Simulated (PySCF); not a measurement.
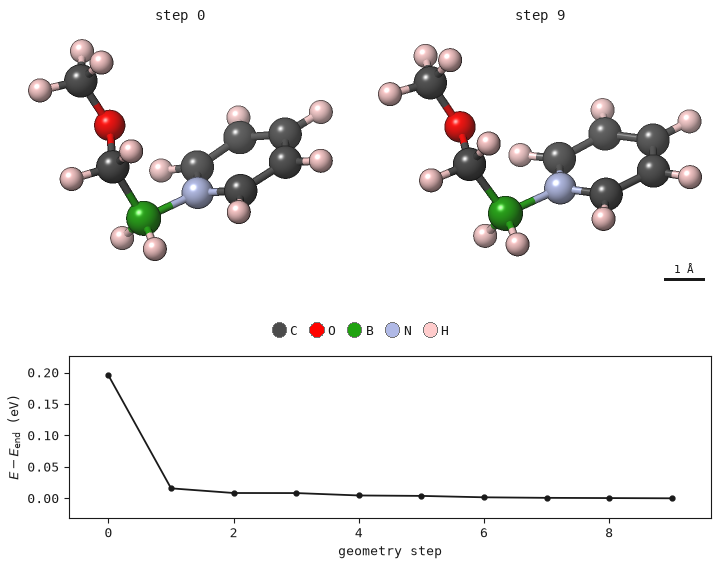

First and last geometry of a relaxation of C$_{7}$H$_{12}$BNO, with the history of the run. A ball-and-stick model, seen at a tilt.

The start comes from GFN2-xTB. Its atoms were then displaced at random by about 0.01 Å.

Method: PBE0-D3(BJ)/def2-SVP geometry optimisation, gas phase (PySCF). 

What do the curves and the structures tell?

It converged. After 9 geometry steps the energy has fallen by 0.195 eV. The atom that moves furthest after the best rigid fit is an H atom (0.50 Å). By element the largest moves are H 0.50 Å, C 0.31 Å, O 0.25 Å, B 0.15 Å, N 0.14 Å. Among the contacts that change: C–H 1.068 → 1.109 Å, B–H 1.186 → 1.226 Å, C–N 1.314 → 1.339 Å, B–N 1.580 → 1.603 Å. Among the angles between lasting bonds that change: H–C–H 112.4° → 107.3°, C–B–N 101.9° → 106.9°, O–C–H 105.6° → 108.5°. Cost: 3.6 min on 1 thread of Arm Neoverse V2, on a shared host.
